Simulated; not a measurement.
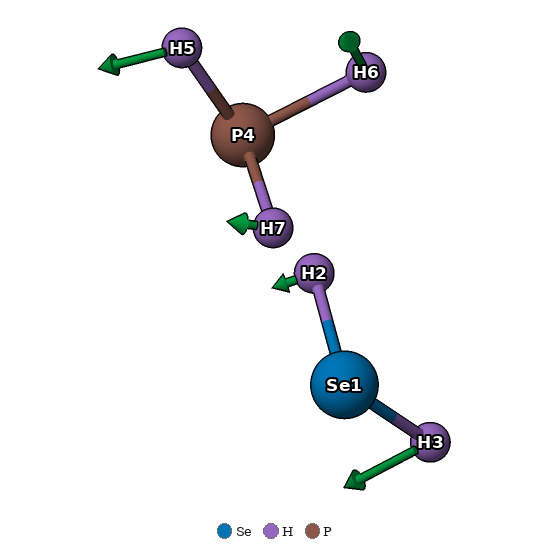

The arrows show one normal mode. Harmonic vibrations computed with RKS PBE0-D4/def2-TZVP at a stationary point of the same level.

Question: Estimate its harmonic wavenumber.

Answer: 42 cm⁻¹; it is mode 1 of 15 counted from the lowest.

The PBE0-D4/def2-TZVP vibrational analysis behind this (7 atoms in its input) took 59 s (wall time) on 2 threads (processor not recorded). The program was a development build.
